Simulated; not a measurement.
**Ga$_{2}$AsP: single-point calculation**

- system: Ga$_{2}$AsP (8 atoms in the cell)
- method: DFT, r2SCAN, plane waves, PAW

The structure was built on a prototype by a generator; it need not be a known phase. The run did not end well. The geometry comes from this level: r2SCAN. Figures and captions count atoms from 1; the log counts them from 0 in places.

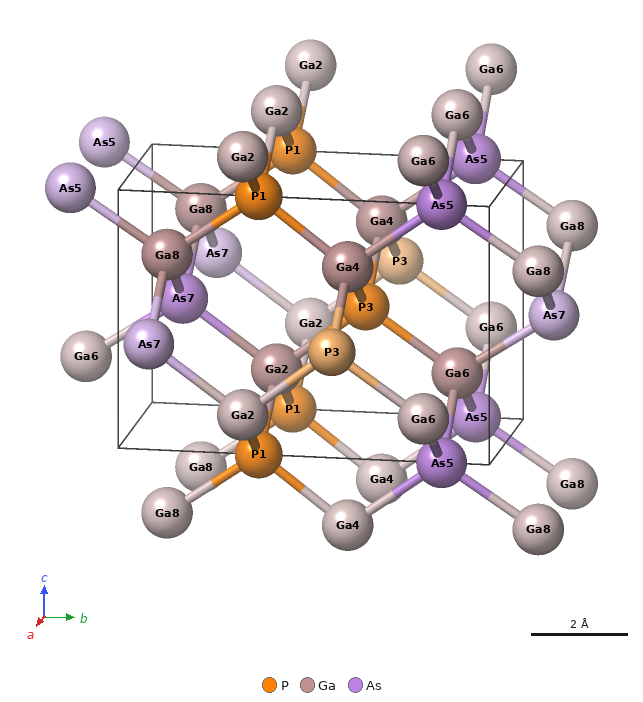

The input geometry (ball-and-stick view of the cell of the calculation, seen slightly off an axis; neighbours outside the cell are drawn fainter; atoms are numbered from 1 in the order of the input). An atom can appear more than once, as a periodic image. Near neighbours in the periodic cell (some may lie outside the picture): P has 4 Ga at 2.36 to 2.38 Å; Ga has 1 As at 2.45 Å and 3 P at 2.37 to 2.38 Å; As has 4 Ga at 2.43 to 2.45 Å; Ga has 3 As at 2.43 to 2.45 Å and 1 P at 2.36 Å.

### The input
```yaml
crystal:
  lattice:
    - [3.931657012, 0.0, 0.0]
    - [0.0, 7.8625377983, 0.0]
    - [0.0, 0.0, 5.5514746501]
  atoms:
    - { symbol: P, position: [0.0, 0.3789304982, 6.64985e-05] }
    - { symbol: Ga, position: [0.5, 0.3815159764, 0.241901185] }
    - { symbol: P, position: [0.5, 0.6210695018, 0.5000664985] }
    - { symbol: Ga, position: [0.0, 0.6184840236, 0.741901185] }
    - { symbol: As, position: [0.0, 0.8715428762, -0.000226769] }
    - { symbol: Ga, position: [0.5, 0.8681409932, 0.2582590855] }
    - { symbol: As, position: [0.5, 0.1284571238, 0.499773231] }
    - { symbol: Ga, position: [0.0, 0.1318590068, 0.7582590855] }
kpoints:
  mp_grid: { grid: [6, 4, 4] }
hamiltonian:
  xc: r2scan
scf:
  occupations: { method: fixed }
dielectric: {}
```

Machine: 4 threads of Arm Neoverse V2, 24 GiB of memory available, shared host.

Launch command:
```bash
dft run input.yaml --threads 4 --pin off --max-ram 6451MiB --backend cpu --events-out ev --progress --plain --runs-dir out
```

### What the program printed
```
Engine: dft, aarch64-unknown-linux-gnu
Pseudopotentials: kind: paw
Pseudopotential: P, paw, valence charge 5, recommended cutoff 500 eV (meta_gga), P.paw
Pseudopotential: Ga, paw, valence charge 13, recommended cutoff 500 eV (meta_gga), Ga.paw
Pseudopotential: As, paw, valence charge 15, recommended cutoff 500 eV (meta_gga), As.paw
Functional definition: r2SCAN
  parameter k0 = 0.174
  parameter k1 = 0.065
  parameter a1 = 4.9479
  exchange = r2scan_x(k0 = k0, k1 = k1, a1 = a1)
  correlation = r2scan_c
Crystal: 8 atoms, lattice volume = 171.612 Å³
Basis set: ecut = 500 eV, 4359 PW (Γ), exchange–correlation on 120×240×192 points (64 copies of the dense FFT grid, shifted against one another)
Bands: 56, of which v1, the nominal top of the filled ones, is band 46 counted from 1 (45 counted from 0)
Symmetry: 4 space group operations
k-points: 52 of 96 (irreducible under 1 space group operation, time reversal used)
Non-local potential: P, projectors of the file, l = 0: 2, l = 1: 2, l = 2: 2
Non-local potential: Ga, projectors of the file, l = 0: 2, l = 1: 2, l = 2: 3, l = 3: 1
Non-local potential: As, projectors of the file, l = 0: 2, l = 1: 2, l = 2: 3, l = 3: 1
PAW form: soft (Blöchl's): semilocal exchange-correlation on the pseudo side does not see the compensation charge
PAW frozen core: P, regenerated for the run's functional (the file was generated under x = pbe(κ = 0.804, μ = 0.2195149727645171), c = pbe(β = 0.06672455060314922))
PAW frozen core: Ga, regenerated for the run's functional (the file was generated under x = pbe(κ = 0.804, μ = 0.2195149727645171), c = pbe(β = 0.06672455060314922))
PAW frozen core: As, regenerated for the run's functional (the file was generated under x = pbe(κ = 0.804, μ = 0.2195149727645171), c = pbe(β = 0.06672455060314922))
PAW one-centre angular grid: P, 302 points (default); XC on 160 Gauss nodes
PAW one-centre angular grid: Ga, 590 points (default); XC on 160 Gauss nodes
PAW one-centre angular grid: As, 590 points (default); XC on 160 Gauss nodes
Initial density: superposition of atomic densities (neutral atoms: chi_scale 0, normalization atom), corrected by the library's trained network
Initial wavefunctions: pseudopotential atomic-orbital guess
Functional: x = r2scan, c = r2scan; τ floored in thin density (d = 2e-4 eV/Å³)
SCF iter   1: F=—  HF=-26412.396282 eV  |F-HF|=—  |Δ(HF+E_count)|=         —  Δρ=8.43e-3  dr2=6.78e-2  dr2_τ=2.28e-2  ethr=1.77e-3  ⟨swp⟩=5.1  Hψ=9566  notcnv=0  defer=364
preconditioner: auto → Resta (q_TF=auto, 2.459 Å⁻¹)  ε∞=3.5  [insulator: Δε(μ)=1.528 eV  Ē_g=15.068 eV  n_scr=44 (ndim 8)  ℏωp=24.1 eV  f_vac=0.043  ε∞_Penn≈3.5]
SCF iter   2: F=—  HF=-26412.429426 eV  |F-HF|=—  |Δ(HF+E_count)|=   3.31e-2  Δρ=2.00e-3  dr2=4.60e-3  dr2_τ=3.18e-4  ethr=7.37e-5  ⟨swp⟩=3.0  Hψ=5991  notcnv=0  defer=416
SCF iter   3: F=—  HF=-26412.427957 eV  |F-HF|=—  |Δ(HF+E_count)|=   1.47e-3  Δρ=1.85e-3  dr2=2.57e-3  dr2_τ=3.17e-5  ethr=5.00e-6  ⟨swp⟩=2.1  Hψ=4687  notcnv=0  defer=416
SCF iter   4: F=—  HF=-26412.428376 eV  |F-HF|=—  |Δ(HF+E_count)|=   4.19e-4  Δρ=2.92e-4  dr2=1.60e-4  dr2_τ=3.22e-6  ethr=2.80e-6  ⟨swp⟩=2.2  Hψ=3690  notcnv=0  defer=416
SCF iter   5: F=—  HF=-26412.428363 eV  |F-HF|=—  |Δ(HF+E_count)|=   1.28e-5  Δρ=8.69e-5  dr2=1.37e-5  dr2_τ=5.25e-7  ethr=1.74e-7  ⟨swp⟩=2.0  Hψ=5100  notcnv=0  defer=414
SCF iter   6: F=—  HF=-26412.428367 eV  |F-HF|=—  |Δ(HF+E_count)|=   4.79e-6  Δρ=3.74e-5  dr2=3.34e-6  dr2_τ=1.03e-7  ethr=1.49e-8  ⟨swp⟩=2.1  Hψ=5105  notcnv=0  defer=403
SCF iter   7: F=—  HF=-26412.428349 eV  |F-HF|=—  |Δ(HF+E_count)|=   1.80e-5  Δρ=7.34e-6  dr2=1.40e-7  dr2_τ=2.44e-9  ethr=3.64e-9  ⟨swp⟩=3.0  Hψ=5152  notcnv=0  defer=402
SCF iter   8: F=—  HF=-26412.428350 eV  |F-HF|=—  |Δ(HF+E_count)|=   6.00e-8  Δρ=4.67e-6  dr2=2.65e-8  dr2_τ=5.48e-10  ethr=1.53e-10  ⟨swp⟩=2.0  Hψ=4584  notcnv=0  defer=402
SCF iter   9: F=—  HF=-26412.428350 eV  |F-HF|=—  |Δ(HF+E_count)|=   2.32e-8  Δρ=1.27e-6  dr2=3.18e-9  dr2_τ=1.23e-10  ethr=2.88e-11  ⟨swp⟩=2.0  Hψ=4580  notcnv=0  defer=402
SCF iter  10: F=—  HF=-26412.428350 eV  |F-HF|=—  |Δ(HF+E_count)|=  7.71e-10  Δρ=3.23e-7  dr2=2.73e-10  dr2_τ=2.72e-12  ethr=3.46e-12  ⟨swp⟩=2.0  Hψ=5099  notcnv=0  defer=402
SCF iter  11: F=-26412.428350 eV  HF=-26412.428350 eV  |F-HF|=7.28e-12  |Δ(HF+E_count)|=  1.82e-10  Δρ=8.63e-8  dr2=1.74e-11  dr2_τ=2.49e-13  ethr=1.00e-12  ⟨swp⟩=11.8  Hψ=12517  notcnv=0
SCF 1 converged in 11 iterations: F = -26412.428350 eV  dr2 = 1.74e-11
  greatest PAW one-centre occupation: 0.999 electrons in one spin orbital (limit 2), on the As atom at site 6 (counted from 0), in its partial waves of l = 2
DFPT response loops at Γ: preconditioner auto → Resta (q_TF=auto, 2.459 Å⁻¹)  ε∞=6.2 (no band partly filled); β = 1.00, the filter's whole step (`scf.mixing.beta` (0.50) is not read by the response loops at its default; to damp them type it under 1.00, their step now; it binds the ground state too); Broyden in place of MSR1
── the response to a field inside a basis, on 14×8×10 k-points: an SCF that follows is theirs, and a resumed run solves both again ──
Bands: 47, of which v1, the nominal top of the filled ones, is band 46 counted from 1 (45 counted from 0)
k-points: 140
Initial density: handed on by an earlier stage of this run
Initial wavefunctions: pseudopotential atomic-orbital guess (no wavefunctions were taken with the density)
Eigensolver: Dense (140 Hₖ)
SCF iter   1: F=—  HF=-26412.260472 eV  |F-HF|=—  |Δ(HF+E_count)|=         —  Δρ=4.10e-4  dr2=1.44e-4  dr2_τ=1.51e-5  ethr=1.00e-1
preconditioner: auto → Resta (q_TF=auto, 2.459 Å⁻¹)  ε∞=4.3  [insulator: Δε(μ)=1.730 eV  Ē_g=13.226 eV  n_scr=44 (ndim 8)  ℏωp=24.1 eV  f_vac=0.037  ε∞_Penn≈4.3]
SCF iter   2: F=—  HF=-26412.260575 eV  |F-HF|=—  |Δ(HF+E_count)|=   1.03e-4  Δρ=2.36e-4  dr2=4.45e-5  dr2_τ=2.19e-6  ethr=1.57e-7
SCF iter   3: F=—  HF=-26412.260621 eV  |F-HF|=—  |Δ(HF+E_count)|=   4.63e-5  Δρ=1.17e-4  dr2=1.38e-5  dr2_τ=4.79e-7  ethr=4.84e-8
SCF iter   4: F=—  HF=-26412.260637 eV  |F-HF|=—  |Δ(HF+E_count)|=   1.53e-5  Δρ=1.60e-5  dr2=5.63e-7  dr2_τ=7.80e-9  ethr=1.50e-8
SCF iter   5: F=-26412.260637 eV  HF=-26412.260637 eV  |F-HF|=1.86e-8  |Δ(HF+E_count)|=   1.38e-7  Δρ=6.11e-6  dr2=7.26e-8  dr2_τ=1.67e-9  ethr=6.12e-10
SCF 1 converged in 5 iterations: F = -26412.260637 eV  dr2 = 7.26e-8
DFPT response loops at Γ: preconditioner auto → Resta (q_TF=auto, 2.459 Å⁻¹)  ε∞=5.9 (no band partly filled); β = 1.00, the filter's whole step (`scf.mixing.beta` (0.50) is not read by the response loops at its default; to damp them type it under 1.00, their step now; it binds the ground state too); Broyden in place of MSR1
Step cancelled. What follows is not a result of the run: it is the report of the run's own solve, on kpoints, which converged after 11 SCF iterations.
Free energy (F): -26412.428350 eV
Harris-Foulkes:  -26412.428350 eV  (|F-HF|=7.28e-12)
Internal energy: -26412.428350 eV  (E = F + TS)
E sigma→0 (E₀):  -26412.428350 eV
Fermi energy:    7.487608 eV
--- Per-component energies (eV) ---
  E_band       = -803.824249
  E_kinetic    = 807.723558
  E_local      = -12773.429850  (includes V_loc(G=0)·N_el)
  E_nonlocal   = 435.070796
  E_hartree    = 6257.278507
  E_xc         = -515.013228
  E_vxc        = -537.234282  (∫ρ·V_xc dr)
  E_paw        = -12863.789800  (= ΣΔE_a)
  E_vpaw       = -1277.552067  (= ΣTr[D̂ρ^β])
  E_aug_tail   = -0.000179  (compensation charges beyond the density's cutoff)
  E_vtau       = 27.040792  (kinetic-family band-sum trace: ∫τ·v_τ [+ j·A + Jᵃ·Aᵃ] dr)
  E_ewald      = -7754.559374
  E_core_change = -5.708779  (= ΣΔE_core)
  E_smearing   = -0.000000  (= −TS)
  E_closure    = 0.000000  (closes the sum)
  Σ components = -26412.428350   (vs F -26412.428350, Δ=0.00e0)
--- Band table (eV; the first three rows and the last of 52) ---
  k-point 0: bands = ["-28.1873", "-28.1860", "-28.1849", "-28.1844", "-28.1842", "-28.1830", "-28.1736", "-28.1732", "-28.1712", "-28.1705", "-7.8303", "-7.7878", "-7.7775", "-7.7171", "-7.7089", "-7.6931", "-7.6822", "-7.6546", "-7.6538", "-7.6368", "-7.6324", "-7.6280", "-7.6257", "-7.6168", "-7.6089", "-7.6054", "-7.5681", "-7.5575", "-7.5553", "-7.5479", "-5.6776", "-3.8548", "-3.8325", "-2.8041", "0.4592", "1.7633", "1.7680", "3.9506", "3.9560", "4.5784", "4.6473", "6.0916", "6.2142", "7.4120", "7.4154", "7.4876", "9.0679", "9.2249", "9.3946", "10.6689", "10.7867", "11.4989", "11.5423", "11.5820", "13.5047", "13.5330"]
  k-point 1: bands = ["-28.1871", "-28.1862", "-28.1848", "-28.1844", "-28.1840", "-28.1832", "-28.1735", "-28.1733", "-28.1711", "-28.1706", "-7.8201", "-7.7918", "-7.7757", "-7.7248", "-7.7118", "-7.6882", "-7.6873", "-7.6632", "-7.6531", "-7.6365", "-7.6332", "-7.6310", "-7.6264", "-7.6152", "-7.6114", "-7.6079", "-7.5652", "-7.5563", "-7.5551", "-7.5486", "-5.4086", "-3.8203", "-3.7554", "-3.4933", "1.0603", "1.0740", "1.5189", "4.8391", "4.8586", "5.0711", "5.1036", "5.7433", "6.0694", "6.2650", "6.7516", "6.8776", "9.1989", "10.0302", "10.0434", "10.2746", "10.5432", "11.0422", "12.3876", "12.4108", "12.4499", "12.5742"]
  k-point 2: bands = ["-28.1867", "-28.1867", "-28.1846", "-28.1846", "-28.1836", "-28.1836", "-28.1734", "-28.1734", "-28.1708", "-28.1708", "-7.8021", "-7.8021", "-7.7586", "-7.7586", "-7.7001", "-7.7001", "-7.6761", "-7.6761", "-7.6436", "-7.6436", "-7.6340", "-7.6340", "-7.6248", "-7.6248", "-7.6082", "-7.6082", "-7.5599", "-7.5599", "-7.5510", "-7.5510", "-4.6538", "-4.6538", "-3.6661", "-3.6661", "0.6022", "0.6022", "3.4992", "3.4992", "5.5437", "5.5437", "5.6469", "5.6469", "6.2843", "6.2843", "6.3709", "6.3709", "9.0693", "9.0693", "9.8154", "9.8154", "11.2401", "11.2401", "12.4113", "12.4113", "12.5138", "12.5138"]
  k-point 51: bands = ["-28.1867", "-28.1867", "-28.1841", "-28.1841", "-28.1835", "-28.1835", "-28.1723", "-28.1723", "-28.1713", "-28.1713", "-7.8162", "-7.8162", "-7.7725", "-7.7725", "-7.6915", "-7.6915", "-7.6706", "-7.6706", "-7.6472", "-7.6472", "-7.6244", "-7.6244", "-7.6143", "-7.6143", "-7.6123", "-7.6123", "-7.5631", "-7.5631", "-7.5514", "-7.5514", "-3.4055", "-3.4055", "-3.1769", "-3.1769", "0.6965", "0.6965", "0.9095", "0.9095", "4.0163", "4.0163", "4.2312", "4.2312", "5.3213", "5.3213", "5.5349", "5.5349", "10.8976", "10.8976", "11.1512", "11.1512", "11.9168", "11.9168", "12.0975", "12.0975", "14.0969", "14.0969"]
End of that report.
Error: SIGTERM received: cancelled by the caller after 49 completed visits to k-points in the stopped stage of the field's basis
```

### Outcome

```json
{"quantity": "outcome", "value": "stopped at the time limit"}
{"quantity": "space group (tolerance 0.01 Å)", "value": "Pmn2₁ (31)"}
{"quantity": "wall time", "value": "4.4 min (CPU time 17 min)"}
{"quantity": "peak memory", "value": "3.9 GiB"}
```

### Diagnosis

The run was cut off by its time limit, so the output is incomplete.
